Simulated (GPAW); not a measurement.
# What passes: B chain with one Au atom in line

The transmission of a B chain with one Au atom in line, at zero bias (PBE in GPAW, DZP basis). The grey steps count the channels that the perfect lead has open at each energy, the most that could pass. The atoms stand where they were built, without relaxation. Spin–orbit coupling is left out. Both spins are treated alike.

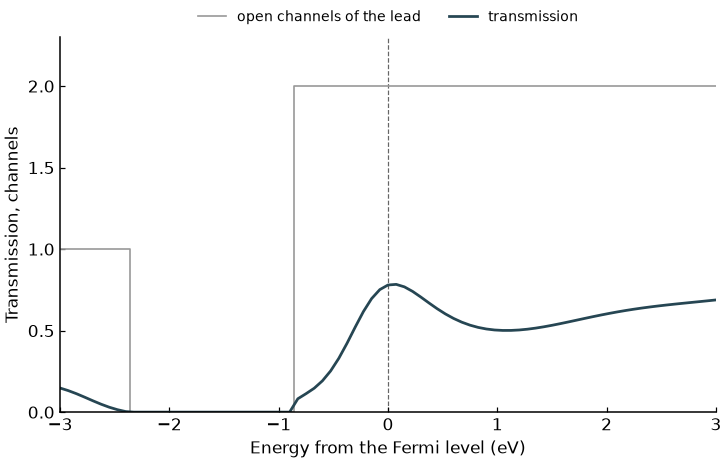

At the Fermi level the lead offers two channels for each spin, of which 0.780 gets through. That makes a conductance of 0.780 G₀ (G₀ = 2e²/h). The leads are straight, evenly spaced chains, which a free chain of such atoms needn't be.

Values given without a source come from calculations.

The run (GPAW, transmission, PBE, LCAO, B12Au, 13 atoms, k-mesh 1×1×4, basis dzp, transverse mesh 1×1) took 22 s on 1 thread of AMD EPYC 9R45 (Zen 5), shared host.
